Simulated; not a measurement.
```xyz
9

Al    0.0789    0.6067   -0.2907
H    -0.0394   -0.2823    2.3181
N     1.6343    0.0648   -0.9421
H     1.7575   -0.7963   -1.4768
H     2.5221    0.5546   -0.8394
F    -1.2969   -0.2707   -0.6613
O    -0.1405    2.0797    0.6384
H     0.6356    2.6089    0.8719
H    -0.0768    0.4026    2.0844
```

Not at a stationary point (largest force 2.0 eV/Å).

Theory: RKS PBE/def2-SVP.

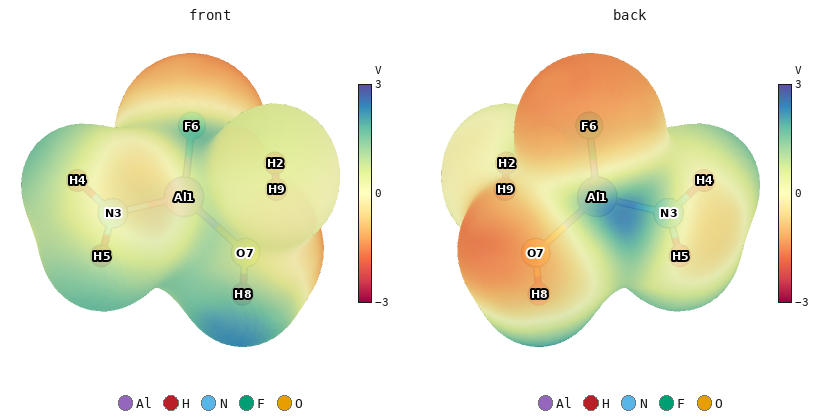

AlFH₃NO···H₂. The electrostatic potential painted on the density surface at 0.002 e/bohr³, seen from the front and from behind; the colour scale runs from red (negative) to blue (positive).

Question: Which sites attract a positive test charge, and which a negative one?

Answer: A positive charge is drawn to the negative regions and a negative charge to the positive ones. The most negative region (about −1.7 V) lies over O7, the most positive (about +2.4 V) over Al1 and H8. O7 is a likely acceptor of a hydrogen bond.

Cost: a run of the PBE/def2-SVP relaxation behind this (9 atoms in its input) took 15 s of wall time on 2 threads of Arm Neoverse V1, with a peak memory of 0.14 GiB. The host was shared, so the time is rough. The program was a development build.
